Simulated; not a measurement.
**1T-MnCl2 monolayer in a perpendicular field**

Wanted: the out-of-plane response of the 1T-MnCl2 monolayer. A positive field points along +c.

Program: an electronic-structure code. Level of theory: plane-wave DFT, PBE-D3(BJ), built-in PAW. Results are calculated unless marked as measured.

## 1. Set-up

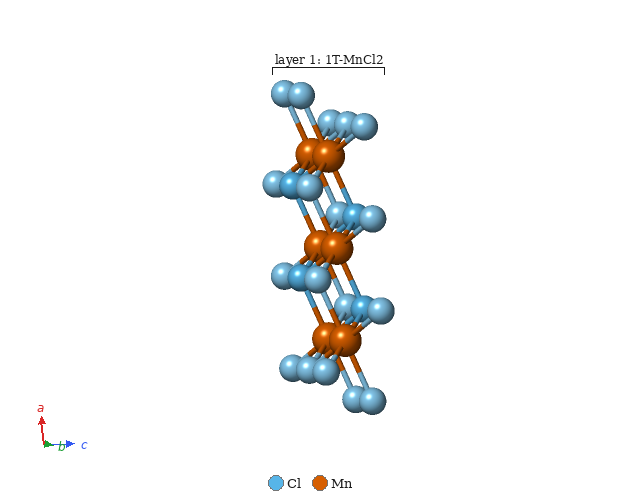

Start, viewed from the side, with the c axis across the page; chlorine blue, manganese orange. 2×1×1 cells are drawn. Some periodic images of atoms are drawn too.

The cell holds 3 atoms: 2 Cl and 1 Mn. Cell: a = 3.720 Å, b = 3.720 Å, c = 34.959 Å, α = 90.0°, β = 90.0°, γ = 120.0°. Vacuum lies along c.

## 2. Relaxing the slab

The starting cell is a guess, so the in-plane lattice and the atoms are relaxed first, with the slab cut off from its images along the normal.

input.yaml reads:

```yaml
crystal:
  lattice:
    - [3.72, 0.0, 0.0]
    - [-1.86, 3.2216145021, 0.0]
    - [0.0, 0.0, 34.9587345402]
  atoms:
    - { symbol: Cl, position: [0.6666666667, 0.3333333333, 0.471985048] }
    - { symbol: Mn, position: [0.0, 0.0, 0.5], spin: 4.0 }
    - { symbol: Cl, position: [0.3333333333, 0.6666666667, 0.528014952] }
  periodic: [true, true, false]
magnetization:
  spin_polarized: true
kpoints:
  mp_grid: { grid: [12, 12, 1] }
hamiltonian:
  xc: pbe
  dispersion: d3bj
scf:
  occupations: { method: fermi_dirac, width: 0.05 }
  convergence: { dr2_threshold: 1.0e-09 }
relax:
  f_tol: 0.004
  max_steps: 90
  cell: {}
output:
  write_potential: true
  write_density: true
  volumetric_format: npy
```

The run is started by

```sh
$ dft run input.yaml --threads 2 --pin off --max-ram 3072MiB --backend cpu --events-out ev --progress --plain --runs-dir out
```

Numbers of over 12 decimals in the logs are rounded to 6 here.

The program printed:

```text
Warning: relax.cell: scf.convergence.dr2_threshold = 1e-9 eV is looser than the 2.09773586623e-10 eV advised for a relaxation that steers and ends on the stress (1e-10 eV for each atom of the cell: 3, times the square of relax.cell.stress_2d_tol = 0.05 N/m over 12.0 Å (the atoms' height at the walk's start and 5 Å past either face), 4.181e-2 GPa, over a crystal's default 0.05). What an SCF threshold leaves in a stress goes as its square root, and in the free energy as the threshold itself, and one threshold admits the most on a small cell: [figures from the program's tests cut] Set scf.convergence.dr2_threshold to 2.09773586623e-10 eV or tighter. [rest of the remark cut]
Engine: dft, x86_64-unknown-linux-gnu
Pseudopotentials: kind: paw
Pseudopotential: Cl, paw, valence charge 7, recommended cutoff 420 eV (normal), Cl.paw
Pseudopotential: Mn, paw, valence charge 15, recommended cutoff 420 eV (normal), Mn.paw
Functional definition: PBE
  parameter kappa = 0.804
  parameter beta = 0.066725
  exchange = pbe_x(kappa = kappa, mu = beta*pi^2/3)
  correlation = pbe_c(beta = beta)
Crystal: 3 atoms, lattice volume = 418.960 Å³
Basis set: ecut = 420 eV, 8229 PW (Γ), exchange–correlation on 50×50×480 points (8 copies of the dense FFT grid, shifted against one another)
Bands: 21, of which v1, the nominal top of the filled ones, is band 15 counted from 1 (14 counted from 0)
Symmetry: 12 space group operations
Space group: P-3m1 (ITA 164), of the structure as read, at distance tolerance 7.5e-5 Å
Magnetic group: BNS 164.85 (UNI 1315), of the structure as read, at distance tolerance 7.5e-5 Å
k-points: 19 of 144
Non-local potential: Cl, projectors of the file, l = 0: 2, l = 1: 2, l = 2: 2
Non-local potential: Mn, projectors of the file, l = 0: 3, l = 1: 2, l = 2: 3, l = 3: 1
PAW form: soft (Blöchl's): semilocal exchange-correlation on the pseudo side does not see the compensation charge
PAW one-centre angular grid: Cl, 110 points (default); XC on 64 Gauss nodes
PAW one-centre angular grid: Mn, 590 points (default); XC on 64 Gauss nodes
Initial density: superposition of atomic densities (neutral atoms: chi_scale 0, normalization atom)
Starting moments: Σ|m| = 4 μB on 1 of 3 sites
Initial wavefunctions: pseudopotential atomic-orbital guess
Functional: x = pbe(κ = 0.804, μ = 0.219515), c = pbe(β = 0.066725)
iter 1 solved again at ethr=2.94e-3 eV; its pass at ethr=3.10e-3 eV (dr2=8.52e-1 eV) is discarded
SCF iter   1: F=—  HF=-6059.568174 eV  |F-HF|=—  |Δ(HF+E_count)|=         —  Δρ=1.94e-2 (↑1.94e-2 ↓1.27e-2)  dr2=8.38e-1  dr2_m=8.51e-1  M=4.976 μB ∫|m|=4.976 μB  β_m=0.30  ethr=2.94e-3  ⟨swp⟩=1.0  Hψ=7843  notcnv=0
Mixer restart at iter 1: flushing history
preconditioner: auto → Resta (q_TF=auto, 1.748 Å⁻¹)  ε∞=1.6  [insulator: Δε(μ)=0.130 eV  Ē_g=10.870 eV  σ=0.050 eV  W_gap=0.56  n_scr=18 (ndim 8)  ℏωp=8.3 eV  f_vac=0.831  D(μ)=0.43/eV (n_scr^D=4)  ε∞_Penn≈1.6  vacuum switching on, ρ_ref=8.6e-3 e/Å³]
spin=Collinear: Resta preconditioning applied to the charge; magnetization (m = ρ↑ − ρ↓) channel mixes plain (no charge-response kernel on spin).
SCF iter   2: F=—  HF=-6059.869954 eV  |F-HF|=—  |Δ(HF+E_count)|=   3.02e-1  Δρ=1.25e-2 (↑1.25e-2 ↓9.02e-3)  dr2=2.50e-1  dr2_m=3.95e-1  M=4.997 μB ∫|m|=4.997 μB  β_m=0.55  ethr=2.89e-3  ⟨swp⟩=4.1  Hψ=1588  notcnv=0  defer=9
SCF iter   3: F=—  HF=-6060.368035 eV  |F-HF|=—  |Δ(HF+E_count)|=         —  Δρ=2.25e-3 (↑2.25e-3 ↓1.16e-3)  dr2=2.03e-2  dr2_m=7.95e-3  M=5.000 μB ∫|m|=5.000 μB  β_m=0.55  ethr=8.64e-4  ⟨swp⟩=5.4  Hψ=2236  notcnv=0  defer=15
SCF iter   4: F=—  HF=-6060.396217 eV  |F-HF|=—  |Δ(HF+E_count)|=   2.82e-2  Δρ=7.56e-4 (↑7.56e-4 ↓3.85e-4)  dr2=2.71e-3  dr2_m=3.40e-4  M=5.000 μB ∫|m|=5.000 μB  β_m=0.51  ethr=6.99e-5  ⟨swp⟩=3.5  Hψ=1934  notcnv=0  defer=21
SCF iter   5: F=—  HF=-6060.395373 eV  |F-HF|=—  |Δ(HF+E_count)|=   8.44e-4  Δρ=2.83e-4 (↑2.83e-4 ↓2.48e-4)  dr2=6.43e-4  dr2_m=1.40e-4  M=5.000 μB ∫|m|=5.000 μB  β_m=0.58  ethr=9.36e-6  ⟨swp⟩=3.1  Hψ=1905  notcnv=0  defer=20
SCF iter   6: F=—  HF=-6060.396413 eV  |F-HF|=—  |Δ(HF+E_count)|=   1.04e-3  Δρ=1.11e-4 (↑8.10e-5 ↓1.11e-4)  dr2=5.49e-5  dr2_m=2.14e-5  M=5.000 μB ∫|m|=5.000 μB  β_m=0.69  ethr=2.22e-6  ⟨swp⟩=3.6  Hψ=1706  notcnv=0  defer=20
SCF iter   7: F=—  HF=-6060.396556 eV  |F-HF|=—  |Δ(HF+E_count)|=   1.44e-4  Δρ=3.13e-5 (↑2.55e-5 ↓3.13e-5)  dr2=6.44e-6  dr2_m=1.82e-6  M=5.000 μB ∫|m|=5.000 μB  β_m=0.62  ethr=1.89e-7  ⟨swp⟩=3.1  Hψ=1504  notcnv=0  defer=22
SCF iter   8: F=—  HF=-6060.396564 eV  |F-HF|=—  |Δ(HF+E_count)|=   7.48e-6  Δρ=8.28e-6 (↑4.65e-6 ↓8.28e-6)  dr2=1.88e-7  dr2_m=1.28e-7  M=5.000 μB ∫|m|=5.000 μB  β_m=0.76  ethr=2.22e-8  ⟨swp⟩=2.8  Hψ=1437  notcnv=0  defer=22
SCF iter   9: F=—  HF=-6060.396564 eV  |F-HF|=—  |Δ(HF+E_count)|=   4.17e-7  Δρ=1.42e-6 (↑9.10e-7 ↓1.42e-6)  dr2=3.13e-9  dr2_m=4.05e-9  M=5.000 μB ∫|m|=5.000 μB  β_m=0.87  ethr=6.50e-10  ⟨swp⟩=3.2  Hψ=1745  notcnv=0  defer=22
SCF iter  10: F=—  HF=-6060.396564 eV  |F-HF|=—  |Δ(HF+E_count)|=   1.49e-8  Δρ=1.34e-7 (↑1.34e-7 ↓9.38e-8)  dr2=3.51e-11  dr2_m=3.87e-11  M=5.000 μB ∫|m|=5.000 μB  β_m=0.90  ethr=1.08e-11  ⟨swp⟩=3.9  Hψ=1865  notcnv=0  defer=22
SCF iter  11: F=-6060.396564 eV  HF=-6060.396564 eV  |F-HF|=1.82e-12  |Δ(HF+E_count)|=  9.26e-10  Δρ=3.09e-8 (↑3.09e-8 ↓2.85e-8)  dr2=3.03e-12  dr2_m=2.68e-12  M=5.000 μB ∫|m|=5.000 μB  ethr=1.00e-12  ⟨swp⟩=6.8  Hψ=4914  notcnv=0
WARN: dispersion: an atom stands within reach of a switch of its C6 between two reference coordination numbers of its element: through that C6 alone, e_disp changes by 0.025 eV or more while the distances to its neighbours run over a stretch of 0.05 Å that contains this geometry (sites counted from 0 in the run's list of atoms or, in a supercell that it derives, in that cell's: here a list of 3) — site 1 (Mn): coordination number 5.753 (about 5.58 to 5.93 with every neighbour 0.05 Å farther or nearer), switch near 5.763 between the references 1.641 (weight 0.66) and 9.885 (weight 0.34), e_disp changing by some 0.13 eV. [rest of the remark cut]
SCF 1 converged in 11 iterations: F = -6060.396564 eV  dr2 = 3.03e-12
  greatest PAW one-centre occupation: 1.004 electrons in one spin orbital (limit 2), on the Mn atom at site 1 (counted from 0), in its partial waves of l = 1
relax step   1: F+E_penalty+E_count = -6060.39656413 eV  Δ(F+E_penalty+E_count) = +0.000e0 eV  max|allowed force component| = 4.438e0 eV/Å  Δτ_max = 0.0000 Å  P = +19.003 N/m  Ω = 418.960 Å³  fix = [c, alpha, beta]  reactions: c +0.000 N/m  (11 SCF iters, accepted)
[...]
relax step   5: F+E_penalty+E_count = -6061.61752894 eV  Δ(F+E_penalty+E_count) = -4.463e-4 eV  max|allowed force component| = 2.160e-2 eV/Å  Δτ_max = 0.0001 Å  P = +0.240 N/m  Ω = 401.909 Å³  energy of the carried Pulay correction = +4.740e-4 eV  fix = [c, alpha, beta]  reactions: c +0.000 N/m  (7 SCF iters, accepted)
[...]
relax step   6: F+E_penalty+E_count = -6061.61805616 eV  Δ(F+E_penalty+E_count) = -5.272e-4 eV  max|allowed force component| = 3.410e-4 eV/Å  Δτ_max = 0.0032 Å  P = +0.004 N/m  Ω = 405.079 Å³  energy of the carried Pulay correction = +3.844e-4 eV  fix = [c, alpha, beta]  reactions: c +0.000 N/m  (8 SCF iters, accepted)
Initial wavefunctions: pseudopotential atomic-orbital guess (no wavefunctions were taken with the density)
iter 1 solved again at ethr=2.30e-6 eV; its pass at ethr=3.10e-3 eV (dr2=6.68e-4 eV) is discarded
SCF iter   1: F=—  HF=-6061.617653 eV  |F-HF|=—  |Δ(HF+E_count)|=         —  Δρ=1.34e-5 (↑7.13e-6 ↓1.34e-5)  dr2=4.13e-7  dr2_m=1.63e-7  M=5.000 μB ∫|m|=5.000 μB  β_m=0.65  ethr=2.30e-6  ⟨swp⟩=4.4  Hψ=9595  notcnv=0
eigensolver tolerance schedule: the retry pair's looser diagonalisation over-reported the residual by 1616.32 of it (diagonalisation noise at an unbounded share of the residual, at the tolerance the schedule requests for it); recorded, not acted on — ethr = c·dr2/N_el stays at c = 1.0e-1
preconditioner: auto → Resta (q_TF=auto, 1.758 Å⁻¹)  ε∞=1.7  [insulator: Δε(μ)=1.705 eV  Ē_g=10.375 eV  σ=0.050 eV  W_gap=1.00  n_scr=18 (ndim 8)  ℏωp=8.5 eV  f_vac=0.816  D(μ)=0.00/eV (n_scr^D=0)  ε∞_Penn≈1.7  vacuum switching on, ρ_ref=7.8e-3 e/Å³]
spin=Collinear: Resta preconditioning applied to the charge; magnetization (m = ρ↑ − ρ↓) channel mixes plain (no charge-response kernel on spin).
SCF iter   2: F=—  HF=-6061.617703 eV  |F-HF|=—  |Δ(HF+E_count)|=   4.94e-5  Δρ=4.76e-6 (↑4.76e-6 ↓4.12e-6)  dr2=7.29e-8  dr2_m=3.37e-8  M=5.000 μB ∫|m|=5.000 μB  β_m=0.59  ethr=1.42e-9  ⟨swp⟩=4.2  Hψ=2210  notcnv=0
SCF iter   3: F=—  HF=-6061.617703 eV  |F-HF|=—  |Δ(HF+E_count)|=   2.26e-7  Δρ=2.05e-6 (↑6.90e-7 ↓2.05e-6)  dr2=1.82e-8  dr2_m=4.57e-9  M=5.000 μB ∫|m|=5.000 μB  β_m=0.63  ethr=2.51e-10  ⟨swp⟩=2.4  Hψ=1283  notcnv=0
SCF iter   4: F=—  HF=-6061.617703 eV  |F-HF|=—  |Δ(HF+E_count)|=   7.74e-8  Δρ=1.72e-6 (↑1.72e-6 ↓1.07e-6)  dr2=2.68e-9  dr2_m=6.32e-9  M=5.000 μB ∫|m|=5.000 μB  β_m=0.77  ethr=6.27e-11  ⟨swp⟩=2.9  Hψ=1593  notcnv=0
SCF iter   5: F=—  HF=-6061.617703 eV  |F-HF|=—  |Δ(HF+E_count)|=   2.60e-8  Δρ=6.15e-7 (↑1.45e-7 ↓6.15e-7)  dr2=2.94e-9  dr2_m=4.22e-10  M=5.000 μB ∫|m|=5.000 μB  β_m=0.77  ethr=9.23e-12  ⟨swp⟩=2.8  Hψ=1480  notcnv=0
SCF iter   6: F=—  HF=-6061.617703 eV  |F-HF|=—  |Δ(HF+E_count)|=   1.82e-9  Δρ=2.36e-7 (↑2.36e-7 ↓1.92e-7)  dr2=8.57e-10  dr2_m=8.69e-12  M=5.000 μB ∫|m|=5.000 μB  β_m=0.68  ethr=9.23e-12  ⟨swp⟩=2.7  Hψ=1482  notcnv=0
iter 7 met the thresholds in force, and the SCF goes on: an eigenvalue changes by 0.13 meV, over its tolerance of 0.06 meV (output.eigenvalues, Limitations)
SCF iter   7: F=-6061.617703 eV  HF=-6061.617703 eV  |F-HF|=3.33e-10  |Δ(HF+E_count)|=   1.15e-9  Δρ=1.91e-7 (↑7.38e-8 ↓1.91e-7)  dr2=3.90e-10  dr2_m=1.39e-11  M=5.000 μB ∫|m|=5.000 μB  β_m=0.74  ethr=2.96e-12  ⟨swp⟩=10.4  Hψ=5930  notcnv=0
SCF iter   8: F=-6061.617703 eV  HF=-6061.617703 eV  |F-HF|=2.00e-11  |Δ(HF+E_count)|=  8.37e-11  Δρ=2.77e-8 (↑9.25e-9 ↓2.77e-8)  dr2=7.72e-12  dr2_m=4.14e-13  M=5.000 μB ∫|m|=5.000 μB  ethr=1.34e-12  ⟨swp⟩=6.0  Hψ=3962  notcnv=0
SCF 7 converged in 8 iterations: F = -6061.617703 eV  dr2 = 7.72e-12
relax step   7: F+E_penalty+E_count = -6061.61770312 eV  Δ(F+E_penalty+E_count) = +3.530e-4 eV  max|allowed force component| = 2.808e-4 eV/Å  Δτ_max = 0.0000 Å  P = +0.003 N/m  Ω = 405.079 Å³  fix = [c, alpha, beta]  reactions: c +0.000 N/m  stress off target by 3.14e-3 N/m on what of the cell is left free  SCF on the basis re-selected at this cell (its energy is not comparable with the rows above)  (8 SCF iters)
basis re-selected at this cell: Δ(F+E_penalty+E_count) = +3.530e-4 eV, ΔP = -0.001 N/m vs the last step (what re-selecting the basis moved, of the pressure what is left beyond the Pulay correction that the steps carried, after the strain that the cell walked since its last selection, with what the two solves' SCF thresholds leave and, on support functions, any second-order correction that the steps lacked; it is no m [...]
WARN: The output density's exchange-correlation potential varies sharply where the density is thin. Do not read a vacuum level from v_tot or v_xc, or from such a field of the output density. On a cell that repeats whose density bears no net charge and no dipole along the vacuum's axis use v_es (v_loc + v_h of the components); under efield.dipole_correction with no amplitude use v_es + v_field, which holds any externa [...]
SCF converged after 8 iterations
an eigenvalue changed by more than its tolerance at an iteration that met the thresholds in force, so the SCF went on 1 time: the last check found none over its tolerance
Magnetization: 5.0000 μB (17.0000 up, 12.0000 down)
Absolute magnetization: 5.0001 μB (∫|ρ↑−ρ↓|, with the PAW one-centre terms)
Spin contamination: 0.0060 ħ² per cell (⟨S²⟩ above its minimum at these occupations)
Per-site moments (μB) at R_I (Å): [(0.118990, 1.045209), (4.369619, 1.045209), (0.118990, 1.045209)]
Free energy (F): -6061.617703 eV
Harris-Foulkes:  -6061.617703 eV  (|F-HF|=2.00e-11)
Internal energy: -6061.617703 eV  (E = F + TS)
E sigma→0 (E₀):  -6061.617703 eV
Fermi energy:    -5.412933 eV
--- Per-component energies (eV) ---
  E_band       = -730.284871
  E_kinetic    = 620.458742
  E_local      = -52131.964834  (includes V_loc(G=0)·N_el)
  E_nonlocal   = 311.531131
  E_hartree    = 25579.623069
  E_xc         = -324.269108
  E_vxc        = -384.596826  (∫ρ·V_xc dr)
  E_paw        = -2626.933826  (= ΣΔE_a)
  E_vpaw       = -304.959680  (= ΣTr[D̂ρ^β])
  E_aug_tail   = 0.000169  (compensation charges beyond the density's cutoff)
  E_ewald      = 22510.492777
  E_disp       = -0.555822  (pairwise vdW)
  E_smearing   = -0.000000  (= −TS)
  E_closure    = -0.000000  (closes the sum)
  Σ components = -6061.617703   (vs F -6061.617703, Δ=0.00e0)
--- Forces (eV/Å), atoms counted from 1 ---
  atom   1  Cl    -0.00000000    -0.00000000     0.00028081
  atom   2  Mn    -0.00000000    -0.00000000     0.00000000
  atom   3  Cl     0.00000000     0.00000000    -0.00028081
  max |Σ_I F_I| component: 9.25e-18 eV/Å
--- 2D stress c σ (N/m, compression-positive) ---
        0.003136       0.000000      -0.000000
       -0.000000       0.003136       0.000000
       -0.000000       0.000000       0.000000
  P = ½ c Tr σ = 0.0031 N/m
--- Band table (eV; the first three rows and the last of 38) ---
  k-point 0 ↑: bands = [... 11 lower, -8.3867, -8.3562, -8.3562, -7.9196, -6.2715, -6.2715, -2.5312, -1.1382, ... 2 higher]
  k-point 1 ↑: bands = [... 11 lower, -8.6383, -8.2361, -8.1093, -7.8096, -6.4110, -6.3016, -2.2989, -0.8715, ... 2 higher]
  k-point 2 ↑: bands = [... 11 lower, -8.5691, -8.2342, -7.9360, -7.7103, -6.6638, -6.3627, -1.7361, -0.3642, ... 2 higher]
  k-point 18 ↓: bands = [... 11 lower, -9.0538, -3.9525, -3.7762, -3.7762, -3.0827, -3.0827, 0.6525, 1.8751, ... 2 higher]
  the weakly bound empty levels are not read free of the cell's end (no_gap_told)
--- Relaxed structure (6 steps of the walk, 6 accepted, 1 SCFs on fresh bases) ---
  F+E_penalty+E_count = -6061.61770312 eV   max|allowed force component| = 2.808e-4 eV/Å   (the final SCF, on the basis selected at the relaxed cell)
  cell:  # Å, volume = 405.0791 Å³
    - [3.657857, 0.0, 0]
    - [-1.828929, 3.167797, 0]
    - [0, 0, 34.9587345402]
  atoms:
    - { symbol: Cl, position: [0.666667, 0.333333, 0.459949] }
    - { symbol: Mn, position: [0, 0, 0.5] }
    - { symbol: Cl, position: [0.333333, 0.666667, 0.540051] }
```

Run time: 86 s. Hardware: 2 threads of Intel Xeon Platinum 8259CL at 2.50GHz (Skylake/Cascade Lake), shared host; peak memory 0.84 GiB; 2.6 min of CPU time.

Step by step:

```csv
step,energy less that of the first step (eV),largest force component (eV/Å),volume (Å³)
1,0.0000,4.4376,418.96
2,-0.9779,1.2534,428.52
3,-1.2135,0.2337,404.64
4,-1.2205,0.0341,400.96
5,-1.2210,0.0216,401.91
6,-1.2215,0.0003,405.08
7*,-1.2211,0.0003,405.08
```

Relaxation steps marked * repeat the geometry before them on a plane-wave basis chosen anew for their cell, so energy and pressure can jump there.

The run keeps the 12 symmetry operations that it works with, so distortions that break them were not tested.

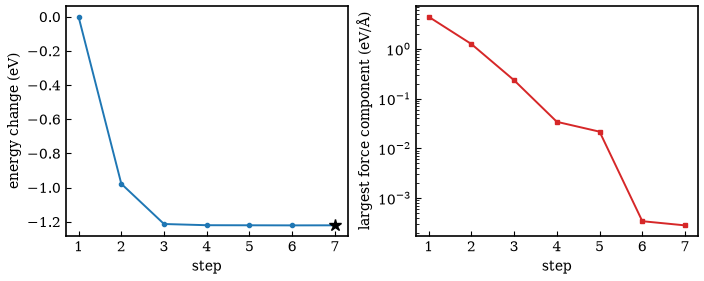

Energy and largest force along the relaxation. Stars mark steps on a basis chosen anew.

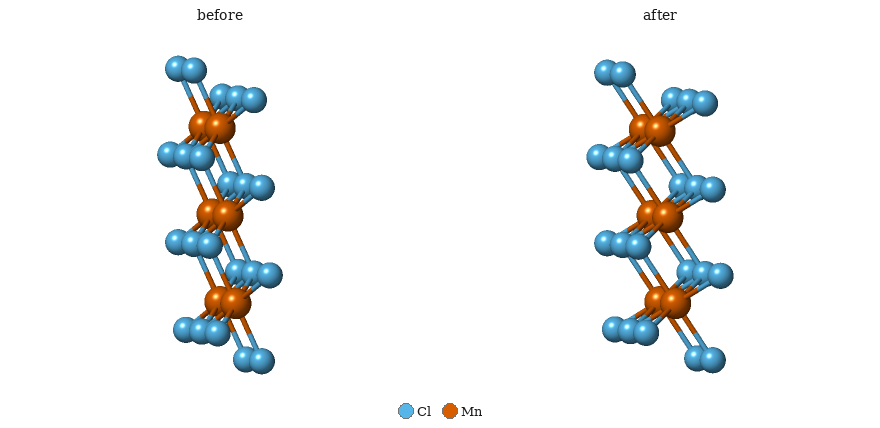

Before and after, at one scale.

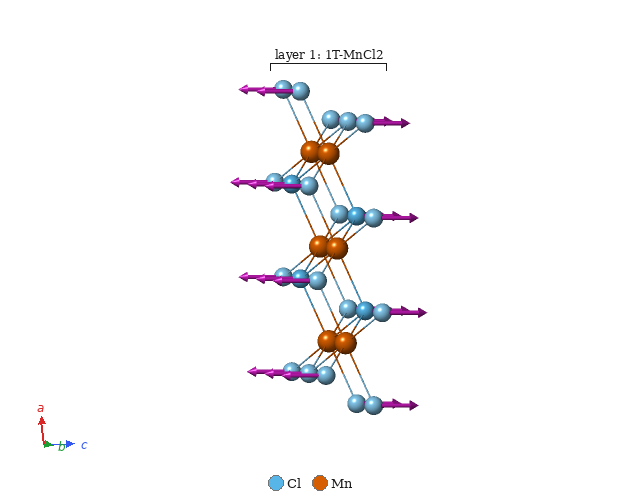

Displacements in the relaxation, exaggerated, measured against the changing cell; the longest in the cell stands for 0.42 Å. 2×1×1 cells are drawn. Some periodic images of atoms are drawn too.

```csv
cell as run,before,after,change
a (Å),3.720,3.658,-1.7 %
b (Å),3.720,3.658,-1.7 %
```

The atoms that moved most (Å, along periodic axes as changes of fractional coordinates times the final cell, across vacuum about the mean position):

```csv
atom,dx,dy,dz,length
Cl3,0.000,0.000,0.421,0.421
Cl1,0.000,0.000,-0.421,0.421
```

The relaxed structure:

```xyz
3
Lattice="3.6579 0.0000 0.0000 -1.8289 3.1678 0.0000 0.0000 0.0000 34.9587" Properties=species:S:1:pos:R:3
Cl    1.8289    1.0559   16.0792
Mn    0.0000    0.0000   17.4794
Cl    0.0000    2.1119   18.8795
```

Numbers from this step:

```yaml
total_moment: 5.000 μB
site_moments: 0.1190, 4.370, 0.1190 μB
```

Site moment by atom:

```csv
atom,site moment (μB)
Cl1,0.12
Mn2,4.37
Cl3,0.12
```

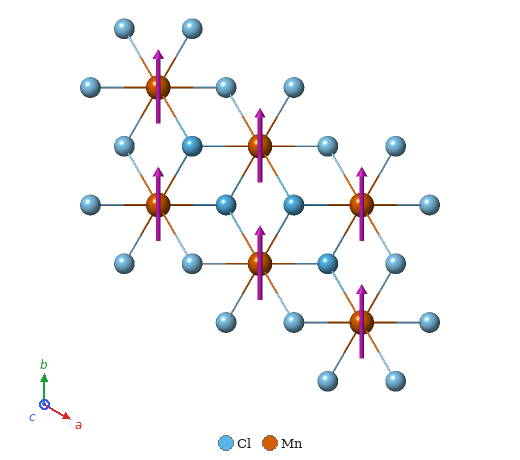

Site moment as arrows, the longest 4.37 μB. Up and down stand for the sign. Arrows give size and sign along the axis of quantisation, drawn up and down the page. 2×1×1 cells are drawn. Some periodic images of atoms are drawn too.

The lattice constant a goes from 3.720 to 3.658 Å.

(Continued in part 2 of 2.)

[Logs are printed without paths, hosts, clocks, repeated set-up lines and the standing remarks that a program may print on its own settings, such as how far it seeks lower states.]

[Hosts, paths, dates, database ids (printed as entryN), source tags and the programs' standing remarks are cut or masked in the printed files.]

[Maps of the electrostatic potential energy from the program leave out the sawtooth potential of an applied field or a dipole correction, so their vacuum need not be flat; planar profiles and work functions include it.]
